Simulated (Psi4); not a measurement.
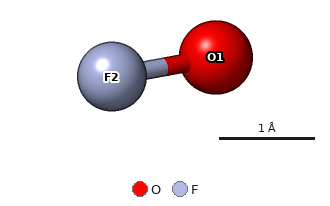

*The input geometry (ball-and-stick view, seen at a tilt; atoms are numbered from 1 in the order of the input).*

Bond lengths as drawn: F–O 1.30 Å.

Single-point calculation, with input and output: OF

The run: single-point calculation of OF (Oxygen monofluoride), multiplicity 2, SMILES [O]F. Method and program: CISD/cc-pCVDZ, ROHF, ZORA (Psi4 1.11).

The run did not end well. The geometry comes from this level: GFN2-xTB.

**Input file (job.py)**
```python
import psi4

psi4.set_memory(1600000000)
psi4.set_num_threads(1)
psi4.core.set_output_file('fo.out', False)

mol = psi4.geometry("""
0 2
O      0.000000     0.000000     0.000000
F      0.000000     0.000000     1.298450
no_reorient
no_com
""")

psi4.set_options({
    'reference': 'rohf',
    'scf_type': 'df',
    'diis': False,
    'maxiter': 100,
    'relativistic': 'zora',
})

result, w = psi4.energy("cisd/cc-pCVDZ", return_wfn=True)
print(f'total energy {result:.8f} hartree = {result * 27.211386:.5f} eV')
```

Hardware: 1 thread of Intel Xeon @ 2.50GHz (Skylake/Cascade Lake), 192 GiB of memory available, shared host.

Run as:
```bash
python job.py
```

**Output**
```
Relativistic analytic gradients are not implemented yet, re-routing to finite differences.

   => Loading Basis Set <=

    Name: CC-PCVDZ
    Role: ORBITAL
    Keyword: BASIS

         ---------------------------------------------------------
                                   SCF
                             ROHF Reference
                        1 Threads,   1525 MiB Core
         ---------------------------------------------------------

  ==> Geometry <==

    Molecular point group: c2v
    Full point group: C_inf_v

    Geometry (in Angstrom), charge = 0, multiplicity = 2:

       Center              X                  Y                   Z               Mass
    ------------   -----------------  -----------------  -----------------  -----------------
         O            0.000000000000     0.000000000000     0.000000000000    15.994914619570
         F            0.000000000000     0.000000000000     1.298450000000    18.998403162730

  Running in c2v symmetry.

  Rotational constants: A = ************  B =      0.52629  C =      0.52629 [cm^-1]
  Rotational constants: A = ************  B =  15777.91596  C =  15777.91596 [MHz]
  Nuclear repulsion =   29.343262480834841

  Charge       = 0
  Multiplicity = 2
  Electrons    = 17
  Nalpha       = 9
  Nbeta        = 8

  ==> Algorithm <==

  SCF Algorithm Type is DF.
  DIIS disabled.
  MOM disabled.
  Fractional occupation disabled.
  Guess Type is SAD.
  Energy threshold   = 1.00e-08
  Density threshold  = 1.00e-08
  Integral threshold = 1.00e-12

  ==> Primary Basis <==

  Basis Set: CC-PCVDZ
    Blend: CC-PCVDZ
    Number of shells: 16
    Number of basis functions: 36
    Number of Cartesian functions: 38
    Spherical Harmonics?: true
    Max angular momentum: 2

   => Loading Basis Set <=

    Name: (CC-PCVDZ AUX)
    Role: JKFIT
    Keyword: DF_BASIS_SCF

  ==> Integral Setup <==

  DFHelper Memory: AOs need 0.002 GiB; user supplied 1.118 GiB.
  SCF_SUBTYPE=INCORE selected. In-core MEM_DF algorithm will be used.
  Using in-core AOs.

  ==> MemDFJK: Density-Fitted J/K Matrices <==

    J tasked:                   Yes
    K tasked:                   Yes
    wK tasked:                   No
    Memory [MiB]:              1144
    Algorithm:                 Core
    Schwarz Cutoff:           1E-12
    Mask sparsity (%):       2.3148
    Fitting Condition:        1E-10

   => Auxiliary Basis Set <=

  Basis Set: (CC-PCVDZ AUX)
    Blend: DEF2-UNIVERSAL-JKFIT
    Number of shells: 50
    Number of basis functions: 154
    Number of Cartesian functions: 186
    Spherical Harmonics?: true
    Max angular momentum: 4

 OEINTS: Using relativistic (ZORA) kinetic integrals.

        ____  ____  ___  ___
       /_  / / __ \/ _ \/ _ |
        / /_/ /_/ / , _/ __ |
       /___/\____/_/|_/_/ |_|
      ========================

  ==> ZORA Details <==
    Total number of grid points: 460035
    Total number of batches: 3158
    Using 1 thread(s)

  Minimum eigenvalue in the overlap matrix is 3.3590559133E-02.
  Reciprocal condition number of the overlap matrix is 1.2478486458E-02.
    Using symmetric orthogonalization.

  ==> Pre-Iterations <==

  SCF Guess: Superposition of Atomic Densities via on-the-fly atomic UHF (no occupation information).

   -------------------------
    Irrep   Nso     Nmo
   -------------------------
     A1        18      18
     A2         2       2
     B1         8       8
     B2         8       8
   -------------------------
    Total      36      36
   -------------------------

  ==> Iterations <==

                           Total Energy        Delta E     RMS |[F,P]|

   @DF-ROHF iter SAD:  -173.66073152776701   -1.73661e+02   0.00000e+00
   @DF-ROHF iter   1:  -174.29520915976900   -6.34478e-01   1.05911e-02
   @DF-ROHF iter   2:  -174.33214153181936   -3.69324e-02   5.38989e-03
   @DF-ROHF iter   3:  -174.33831881273605   -6.17728e-03   3.37667e-03
   @DF-ROHF iter   4:  -174.33983904585003   -1.52023e-03   2.96323e-03
   @DF-ROHF iter   5:  -174.34040635914874   -5.67313e-04   2.62250e-03
   @DF-ROHF iter   6:  -174.34085994669306   -4.53588e-04   2.28209e-03
   @DF-ROHF iter   7:  -174.34111993131529   -2.59985e-04   2.05543e-03
   @DF-ROHF iter   8:  -174.34137746265890   -2.57531e-04   1.79622e-03
   @DF-ROHF iter   9:  -174.34153940960255   -1.61947e-04   1.60905e-03
[... 81 lines of further cycles ...]
   @DF-ROHF iter  91:  -174.34220271764937   -3.41061e-13   6.85705e-08
   @DF-ROHF iter  92:  -174.34220271764971   -3.41061e-13   6.06517e-08
   @DF-ROHF iter  93:  -174.34220271764988   -1.70530e-13   5.36475e-08
   @DF-ROHF iter  94:  -174.34220271765003   -1.42109e-13   4.74520e-08
   @DF-ROHF iter  95:  -174.34220271765011   -8.52651e-14   4.19721e-08
   @DF-ROHF iter  96:  -174.34220271765022   -1.13687e-13   3.71250e-08
   @DF-ROHF iter  97:  -174.34220271765028   -5.68434e-14   3.28377e-08
   @DF-ROHF iter  98:  -174.34220271765037   -8.52651e-14   2.90455e-08
   @DF-ROHF iter  99:  -174.34220271765059   -2.27374e-13   2.56912e-08
   @DF-ROHF iter 100:  -174.34220271765037    2.27374e-13   2.27243e-08

PsiException: Could not converge SCF iterations in 100 iterations.

  Failed to converge.
```

**Standard output**
```
Traceback (most recent call last):
  [frames left out]
psi4.driver.p4util.exceptions.SCFConvergenceError: Could not converge SCF iterations in 100 iterations.
```

**Outcome**

| quantity | value |
| --- | --- |
| outcome | not converged |
| wall time | 6.3 s |
| peak memory | 0.23 GiB |

**What went wrong**

Settings chosen away from the usual ones: diis set to false. The run did not converge: “psi4.driver.p4util.exceptions.SCFConvergenceError: Could not converge SCF iterations in 100 iterations.” Its last values are not results.
